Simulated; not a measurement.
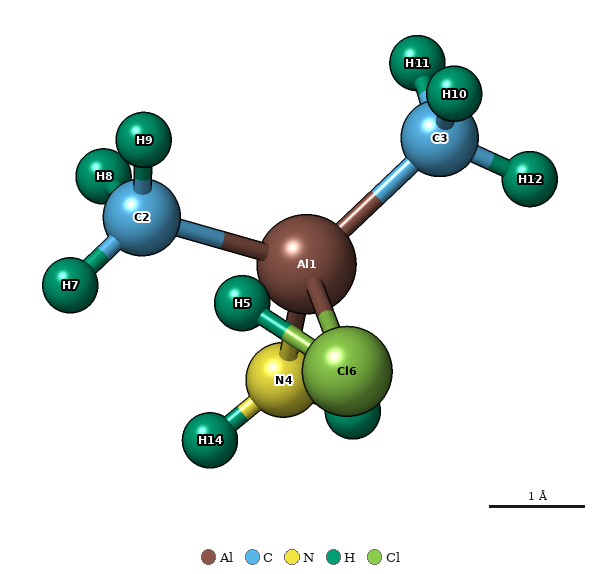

*The starting structure (ball-and-stick view, seen at a tilt; atoms are numbered from 1 in the order of the input). Sticks mark near contacts.*

Bond lengths as drawn: Al–C 1.95 to 2.05 Å, Al–Cl 2.62 Å, Al–N 1.78 Å, Cl–H 1.42 Å, C–H 1.10 Å and H–N 1.01 Å.

**Molecular dynamics of C$_{2}$H$_{9}$AlClN (part 1 of 3)**

The run: molecular dynamics of C$_{2}$H$_{9}$AlClN. Method and program: RKS PBE0/6-31G*.

It belongs to a series of runs on one base structure; here: dynamics from the highest image of the converged band. Figures and captions count atoms from 1; the log counts them from 0 in places.

## Input
```yaml
crystal:
  periodic: [false, false, false]
  atoms:
    - { symbol: Al, position_ang: [-0.307402, 0.166287, 0.007533] }
    - { symbol: C, position_ang: [1.583968, -0.207531, 0.694989] }
    - { symbol: C, position_ang: [-0.67922, -0.188099, -1.8764] }
    - { symbol: "N", position_ang: [-1.118527, 1.44642, 0.949391] }
    - { symbol: H, position_ang: [0.444236, -1.377258, 1.017284] }
    - { symbol: Cl, position_ang: [-0.724401, -2.181607, 1.092405] }
    - { symbol: H, position_ang: [1.850894, -0.285564, 1.755614] }
    - { symbol: H, position_ang: [1.921787, 0.803302, 0.405] }
    - { symbol: H, position_ang: [2.210134, -0.902014, 0.1239] }
    - { symbol: H, position_ang: [-0.295329, -1.165876, -2.18882] }
    - { symbol: H, position_ang: [-0.218191, 0.569426, -2.522285] }
    - { symbol: H, position_ang: [-1.755871, -0.180029, -2.083615] }
    - { symbol: H, position_ang: [-2.038095, 1.803135, 0.727777] }
    - { symbol: H, position_ang: [-0.873882, 1.699207, 1.897226] }
basis:
  gaussian: { orbitals: "6-31G*" }
hamiltonian:
  xc: pbe0
md:
  timestep: 0.5
  n_steps: 200
  ensemble: nve
  temperature: 100.0
  initial_velocities: maxwell_boltzmann
  seed: 10551
```

Launched with:
```bash
dft run input.yaml --threads 2 --pin off --max-ram 3072MiB --backend cpu --events-out ev --progress --plain --runs-dir out
```

## Output
```
Engine: dft, x86_64-unknown-linux-gnu
Functional definition: PBE0
  parameter a = 0.25
  parameter kappa = 0.804
  parameter beta = 0.06672455060314922
  exchange = (1 - a)*pbe_x(kappa = kappa, mu = beta*pi^2/3) + a*exact_x
  correlation = pbe_c(beta = beta)
1147 factors; integrals over basis functions are off by at most 4.6e-4 eV
mean field evaluation 1: about -22806.7807 eV, gradient 7.5e1 eV
mean field evaluation 2: about -22797.0269 eV, gradient 9.4e1 eV
mean field evaluation 4: about -22818.7294 eV, gradient 3.8e0 eV
mean field evaluation 8: about -22818.7757 eV, gradient 4.6e-2 eV
mean field -22818.77568232 eV, -838.5745392036 hartree, gradient 2.6e-5 eV, S^2 0.000000; 0 other end points of the search recorded, 0 dependent functions left out
the calculation of the forces begins
reference -22818.77571274 eV, -838.5745403215 hartree; 29, 29 occupied and 72, 72 virtual orbitals, 1147 factors
md step     0: t =     0.00 fs  T =   100.0 K  F+E_penalty+E_count = -22818.77568232 eV  E_kin = 0.155112 eV  conserved = -22818.62057032 eV  (25 SCF iters)
these checks for a lower state are left out or cut short: starts, cluster_reference, orbital_swaps, neighbouring_geometries, increment
1147 factors; integrals over basis functions are off by at most 4.6e-4 eV
mean field evaluation 16: about -22818.7550 eV, gradient 7.2e-1 eV
mean field -22818.76998342 eV, -838.5743297729 hartree, gradient 7.2e-6 eV, S^2 0.000000; 0 other end points of the search recorded, 0 dependent functions left out
the calculation of the forces begins
reference -22818.77001382 eV, -838.5743308900 hartree; 29, 29 occupied and 72, 72 virtual orbitals, 1147 factors
md step     1: t =     0.50 fs  T =    96.4 K  F+E_penalty+E_count = -22818.76998342 eV  E_kin = 0.149531 eV  conserved = -22818.62045274 eV  (28 SCF iters)
[... from here on the SCF iterations and repeated set-up lines of each step are left out, up to the last step ...]
md step     2: t =     1.00 fs  T =    86.6 K  F+E_penalty+E_count = -22818.75448626 eV  E_kin = 0.134355 eV  conserved = -22818.62013161 eV  (29 SCF iters)
md step     3: t =     1.50 fs  T =    73.8 K  F+E_penalty+E_count = -22818.73420886 eV  E_kin = 0.114481 eV  conserved = -22818.61972744 eV  (23 SCF iters)
md step     4: t =     2.00 fs  T =    61.9 K  F+E_penalty+E_count = -22818.71544514 eV  E_kin = 0.096047 eV  conserved = -22818.61939779 eV  (23 SCF iters)
md step     5: t =     2.50 fs  T =    54.2 K  F+E_penalty+E_count = -22818.70332540 eV  E_kin = 0.084056 eV  conserved = -22818.61926977 eV  (22 SCF iters)
md step     6: t =     3.00 fs  T =    51.9 K  F+E_penalty+E_count = -22818.69985324 eV  E_kin = 0.080472 eV  conserved = -22818.61938132 eV  (23 SCF iters)
md step     7: t =     3.50 fs  T =    53.9 K  F+E_penalty+E_count = -22818.70331815 eV  E_kin = 0.083654 eV  conserved = -22818.61966413 eV  (23 SCF iters)
md step     8: t =     4.00 fs  T =    57.6 K  F+E_penalty+E_count = -22818.70933489 eV  E_kin = 0.089353 eV  conserved = -22818.61998171 eV  (23 SCF iters)
md step     9: t =     4.50 fs  T =    59.8 K  F+E_penalty+E_count = -22818.71294275 eV  E_kin = 0.092747 eV  conserved = -22818.62019594 eV  (23 SCF iters)
md step    10: t =     5.00 fs  T =    58.4 K  F+E_penalty+E_count = -22818.71075680 eV  E_kin = 0.090533 eV  conserved = -22818.62022338 eV  (23 SCF iters)
md step    11: t =     5.50 fs  T =    53.0 K  F+E_penalty+E_count = -22818.70228852 eV  E_kin = 0.082227 eV  conserved = -22818.62006110 eV  (24 SCF iters)
md step    12: t =     6.00 fs  T =    45.3 K  F+E_penalty+E_count = -22818.69001112 eV  E_kin = 0.070230 eV  conserved = -22818.61978121 eV  (23 SCF iters)
md step    13: t =     6.50 fs  T =    37.9 K  F+E_penalty+E_count = -22818.67824645 eV  E_kin = 0.058747 eV  conserved = -22818.61949922 eV  (23 SCF iters)
md step    14: t =     7.00 fs  T =    33.6 K  F+E_penalty+E_count = -22818.67137245 eV  E_kin = 0.052048 eV  conserved = -22818.61932474 eV  (23 SCF iters)
md step    15: t =     7.50 fs  T =    34.0 K  F+E_penalty+E_count = -22818.67211438 eV  E_kin = 0.052798 eV  conserved = -22818.61931608 eV  (22 SCF iters)
md step    16: t =     8.00 fs  T =    39.4 K  F+E_penalty+E_count = -22818.68062640 eV  E_kin = 0.061165 eV  conserved = -22818.61946125 eV  (24 SCF iters)
md step    17: t =     8.50 fs  T =    48.3 K  F+E_penalty+E_count = -22818.69465721 eV  E_kin = 0.074963 eV  conserved = -22818.61969446 eV  (23 SCF iters)
md step    18: t =     9.00 fs  T =    58.4 K  F+E_penalty+E_count = -22818.71055618 eV  E_kin = 0.090623 eV  conserved = -22818.61993354 eV  (23 SCF iters)
md step    19: t =     9.50 fs  T =    67.3 K  F+E_penalty+E_count = -22818.72456388 eV  E_kin = 0.104452 eV  conserved = -22818.62011178 eV  (24 SCF iters)
md step    20: t =    10.00 fs  T =    73.3 K  F+E_penalty+E_count = -22818.73387890 eV  E_kin = 0.113685 eV  conserved = -22818.62019371 eV  (23 SCF iters)
md step    21: t =    10.50 fs  T =    75.5 K  F+E_penalty+E_count = -22818.73723690 eV  E_kin = 0.117061 eV  conserved = -22818.62017553 eV  (26 SCF iters)
md step    22: t =    11.00 fs  T =    74.1 K  F+E_penalty+E_count = -22818.73498225 eV  E_kin = 0.114907 eV  conserved = -22818.62007569 eV  (23 SCF iters)
md step    23: t =    11.50 fs  T =    70.2 K  F+E_penalty+E_count = -22818.72875749 eV  E_kin = 0.108829 eV  conserved = -22818.61992849 eV  (23 SCF iters)
md step    24: t =    12.00 fs  T =    65.2 K  F+E_penalty+E_count = -22818.72093813 eV  E_kin = 0.101159 eV  conserved = -22818.61977875 eV  (24 SCF iters)
md step    25: t =    12.50 fs  T =    60.7 K  F+E_penalty+E_count = -22818.71390512 eV  E_kin = 0.094229 eV  conserved = -22818.61967624 eV  (23 SCF iters)
md step    26: t =    13.00 fs  T =    57.8 K  F+E_penalty+E_count = -22818.70927160 eV  E_kin = 0.089613 eV  conserved = -22818.61965843 eV  (23 SCF iters)
md step    27: t =    13.50 fs  T =    56.5 K  F+E_penalty+E_count = -22818.70733033 eV  E_kin = 0.087604 eV  conserved = -22818.61972625 eV  (24 SCF iters)
md step    28: t =    14.00 fs  T =    56.2 K  F+E_penalty+E_count = -22818.70706253 eV  E_kin = 0.087227 eV  conserved = -22818.61983589 eV  (23 SCF iters)
md step    29: t =    14.50 fs  T =    56.0 K  F+E_penalty+E_count = -22818.70680484 eV  E_kin = 0.086881 eV  conserved = -22818.61992347 eV  (23 SCF iters)
md step    30: t =    15.00 fs  T =    55.0 K  F+E_penalty+E_count = -22818.70519904 eV  E_kin = 0.085251 eV  conserved = -22818.61994854 eV  (24 SCF iters)
md step    31: t =    15.50 fs  T =    52.8 K  F+E_penalty+E_count = -22818.70179684 eV  E_kin = 0.081878 eV  conserved = -22818.61991856 eV  (23 SCF iters)
md step    32: t =    16.00 fs  T =    49.7 K  F+E_penalty+E_count = -22818.69697437 eV  E_kin = 0.077104 eV  conserved = -22818.61987019 eV  (23 SCF iters)
md step    33: t =    16.50 fs  T =    46.1 K  F+E_penalty+E_count = -22818.69140835 eV  E_kin = 0.071577 eV  conserved = -22818.61983158 eV  (23 SCF iters)
md step    34: t =    17.00 fs  T =    42.5 K  F+E_penalty+E_count = -22818.68567658 eV  E_kin = 0.065879 eV  conserved = -22818.61979789 eV  (23 SCF iters)
md step    35: t =    17.50 fs  T =    39.1 K  F+E_penalty+E_count = -22818.68032156 eV  E_kin = 0.060577 eV  conserved = -22818.61974460 eV  (23 SCF iters)
md step    36: t =    18.00 fs  T =    36.4 K  F+E_penalty+E_count = -22818.67619308 eV  E_kin = 0.056533 eV  conserved = -22818.61966014 eV  (23 SCF iters)
md step    37: t =    18.50 fs  T =    35.5 K  F+E_penalty+E_count = -22818.67460414 eV  E_kin = 0.055039 eV  conserved = -22818.61956545 eV  (23 SCF iters)
md step    38: t =    19.00 fs  T =    37.1 K  F+E_penalty+E_count = -22818.67700100 eV  E_kin = 0.057493 eV  conserved = -22818.61950839 eV  (24 SCF iters)
md step    39: t =    19.50 fs  T =    41.7 K  F+E_penalty+E_count = -22818.68423351 eV  E_kin = 0.064696 eV  conserved = -22818.61953727 eV  (23 SCF iters)
md step    40: t =    20.00 fs  T =    49.1 K  F+E_penalty+E_count = -22818.69582046 eV  E_kin = 0.076149 eV  conserved = -22818.61967142 eV  (23 SCF iters)
md step    41: t =    20.50 fs  T =    57.9 K  F+E_penalty+E_count = -22818.70966375 eV  E_kin = 0.089780 eV  conserved = -22818.61988353 eV  (23 SCF iters)
md step    42: t =    21.00 fs  T =    66.0 K  F+E_penalty+E_count = -22818.72248280 eV  E_kin = 0.102379 eV  conserved = -22818.62010344 eV  (23 SCF iters)
md step    43: t =    21.50 fs  T =    71.3 K  F+E_penalty+E_count = -22818.73090368 eV  E_kin = 0.110659 eV  conserved = -22818.62024471 eV  (23 SCF iters)
md step    44: t =    22.00 fs  T =    72.6 K  F+E_penalty+E_count = -22818.73278795 eV  E_kin = 0.112544 eV  conserved = -22818.62024382 eV  (26 SCF iters)
md step    45: t =    22.50 fs  T =    69.7 K  F+E_penalty+E_count = -22818.72820302 eV  E_kin = 0.108110 eV  conserved = -22818.62009289 eV  (24 SCF iters)
md step    46: t =    23.00 fs  T =    64.3 K  F+E_penalty+E_count = -22818.71953386 eV  E_kin = 0.099685 eV  conserved = -22818.61984876 eV  (24 SCF iters)
md step    47: t =    23.50 fs  T =    58.7 K  F+E_penalty+E_count = -22818.71060073 eV  E_kin = 0.090990 eV  conserved = -22818.61961091 eV  (23 SCF iters)
md step    48: t =    24.00 fs  T =    55.2 K  F+E_penalty+E_count = -22818.70512078 eV  E_kin = 0.085643 eV  conserved = -22818.61947751 eV  (23 SCF iters)
md step    49: t =    24.50 fs  T =    55.2 K  F+E_penalty+E_count = -22818.70518125 eV  E_kin = 0.085678 eV  conserved = -22818.61950299 eV  (23 SCF iters)
md step    50: t =    25.00 fs  T =    58.5 K  F+E_penalty+E_count = -22818.71038203 eV  E_kin = 0.090706 eV  conserved = -22818.61967634 eV  (23 SCF iters)
md step    51: t =    25.50 fs  T =    63.2 K  F+E_penalty+E_count = -22818.71799257 eV  E_kin = 0.098065 eV  conserved = -22818.61992760 eV  (23 SCF iters)
md step    52: t =    26.00 fs  T =    67.0 K  F+E_penalty+E_count = -22818.72404215 eV  E_kin = 0.103887 eV  conserved = -22818.62015474 eV  (23 SCF iters)
md step    53: t =    26.50 fs  T =    67.5 K  F+E_penalty+E_count = -22818.72491633 eV  E_kin = 0.104653 eV  conserved = -22818.62026320 eV  (23 SCF iters)
md step    54: t =    27.00 fs  T =    63.6 K  F+E_penalty+E_count = -22818.71884342 eV  E_kin = 0.098640 eV  conserved = -22818.62020326 eV  (24 SCF iters)
md step    55: t =    27.50 fs  T =    55.9 K  F+E_penalty+E_count = -22818.70669265 eV  E_kin = 0.086704 eV  conserved = -22818.61998837 eV  (24 SCF iters)
md step    56: t =    28.00 fs  T =    46.5 K  F+E_penalty+E_count = -22818.69177300 eV  E_kin = 0.072081 eV  conserved = -22818.61969157 eV  (23 SCF iters)
md step    57: t =    28.50 fs  T =    38.2 K  F+E_penalty+E_count = -22818.67869138 eV  E_kin = 0.059272 eV  conserved = -22818.61941958 eV  (23 SCF iters)
md step    58: t =    29.00 fs  T =    33.8 K  F+E_penalty+E_count = -22818.67168193 eV  E_kin = 0.052409 eV  conserved = -22818.61927283 eV  (24 SCF iters)
md step    59: t =    29.50 fs  T =    34.6 K  F+E_penalty+E_count = -22818.67303108 eV  E_kin = 0.053724 eV  conserved = -22818.61930713 eV  (24 SCF iters)
md step    60: t =    30.00 fs  T =    40.4 K  F+E_penalty+E_count = -22818.68220052 eV  E_kin = 0.062688 eV  conserved = -22818.61951288 eV  (23 SCF iters)
md step    61: t =    30.50 fs  T =    49.1 K  F+E_penalty+E_count = -22818.69597855 eV  E_kin = 0.076159 eV  conserved = -22818.61981919 eV  (24 SCF iters)
md step    62: t =    31.00 fs  T =    57.7 K  F+E_penalty+E_count = -22818.70959159 eV  E_kin = 0.089471 eV  conserved = -22818.62012034 eV  (23 SCF iters)
md step    63: t =    31.50 fs  T =    63.2 K  F+E_penalty+E_count = -22818.71837202 eV  E_kin = 0.098062 eV  conserved = -22818.62030994 eV  (24 SCF iters)
md step    64: t =    32.00 fs  T =    63.9 K  F+E_penalty+E_count = -22818.71943351 eV  E_kin = 0.099119 eV  conserved = -22818.62031443 eV  (24 SCF iters)
md step    65: t =    32.50 fs  T =    59.8 K  F+E_penalty+E_count = -22818.71280591 eV  E_kin = 0.092683 eV  conserved = -22818.62012278 eV  (24 SCF iters)
md step    66: t =    33.00 fs  T =    52.7 K  F+E_penalty+E_count = -22818.70156551 eV  E_kin = 0.081762 eV  conserved = -22818.61980340 eV  (24 SCF iters)
md step    67: t =    33.50 fs  T =    45.9 K  F+E_penalty+E_count = -22818.69072984 eV  E_kin = 0.071240 eV  conserved = -22818.61949026 eV  (26 SCF iters)
md step    68: t =    34.00 fs  T =    42.4 K  F+E_penalty+E_count = -22818.68516927 eV  E_kin = 0.065842 eV  conserved = -22818.61932754 eV  (23 SCF iters)
md step    69: t =    34.50 fs  T =    43.8 K  F+E_penalty+E_count = -22818.68739889 eV  E_kin = 0.068005 eV  conserved = -22818.61939401 eV  (23 SCF iters)
md step    70: t =    35.00 fs  T =    49.5 K  F+E_penalty+E_count = -22818.69639351 eV  E_kin = 0.076739 eV  conserved = -22818.61965449 eV  (23 SCF iters)
md step    71: t =    35.50 fs  T =    56.8 K  F+E_penalty+E_count = -22818.70812704 eV  E_kin = 0.088147 eV  conserved = -22818.61997993 eV  (23 SCF iters)
md step    72: t =    36.00 fs  T =    62.7 K  F+E_penalty+E_count = -22818.71754058 eV  E_kin = 0.097320 eV  conserved = -22818.62022075 eV  (24 SCF iters)
md step    73: t =    36.50 fs  T =    64.8 K  F+E_penalty+E_count = -22818.72084167 eV  E_kin = 0.100559 eV  conserved = -22818.62028221 eV  (23 SCF iters)
md step    74: t =    37.00 fs  T =    62.4 K  F+E_penalty+E_count = -22818.71698491 eV  E_kin = 0.096825 eV  conserved = -22818.62015989 eV  (23 SCF iters)
md step    75: t =    37.50 fs  T =    56.6 K  F+E_penalty+E_count = -22818.70778116 eV  E_kin = 0.087857 eV  conserved = -22818.61992458 eV  (25 SCF iters)
md step    76: t =    38.00 fs  T =    49.7 K  F+E_penalty+E_count = -22818.69683432 eV  E_kin = 0.077156 eV  conserved = -22818.61967803 eV  (25 SCF iters)
md step    77: t =    38.50 fs  T =    44.1 K  F+E_penalty+E_count = -22818.68796973 eV  E_kin = 0.068463 eV  conserved = -22818.61950708 eV  (23 SCF iters)
md step    78: t =    39.00 fs  T =    41.5 K  F+E_penalty+E_count = -22818.68386796 eV  E_kin = 0.064413 eV  conserved = -22818.61945532 eV  (23 SCF iters)
md step    79: t =    39.50 fs  T =    42.4 K  F+E_penalty+E_count = -22818.68535387 eV  E_kin = 0.065834 eV  conserved = -22818.61952000 eV  (23 SCF iters)
md step    80: t =    40.00 fs  T =    46.3 K  F+E_penalty+E_count = -22818.69142180 eV  E_kin = 0.071758 eV  conserved = -22818.61966344 eV  (24 SCF iters)
md step    81: t =    40.50 fs  T =    51.6 K  F+E_penalty+E_count = -22818.69982365 eV  E_kin = 0.079993 eV  conserved = -22818.61983042 eV  (24 SCF iters)
md step    82: t =    41.00 fs  T =    56.7 K  F+E_penalty+E_count = -22818.70794368 eV  E_kin = 0.087978 eV  conserved = -22818.61996596 eV  (24 SCF iters)
md step    83: t =    41.50 fs  T =    60.4 K  F+E_penalty+E_count = -22818.71366835 eV  E_kin = 0.093636 eV  conserved = -22818.62003251 eV  (24 SCF iters)
md step    84: t =    42.00 fs  T =    61.9 K  F+E_penalty+E_count = -22818.71597499 eV  E_kin = 0.095953 eV  conserved = -22818.62002215 eV  (24 SCF iters)
md step    85: t =    42.50 fs  T =    61.3 K  F+E_penalty+E_count = -22818.71505276 eV  E_kin = 0.095097 eV  conserved = -22818.61995597 eV  (24 SCF iters)
md step    86: t =    43.00 fs  T =    59.4 K  F+E_penalty+E_count = -22818.71197333 eV  E_kin = 0.092105 eV  conserved = -22818.61986863 eV  (24 SCF iters)
```

Cost: a run of the PBE0/6-31G* dynamics calculation behind this (14 atoms in its input) took 9.8 min of wall time on 2 threads of Arm Neoverse V2, with a peak memory of 0.23 GiB. The host was shared, and the program was a development build.
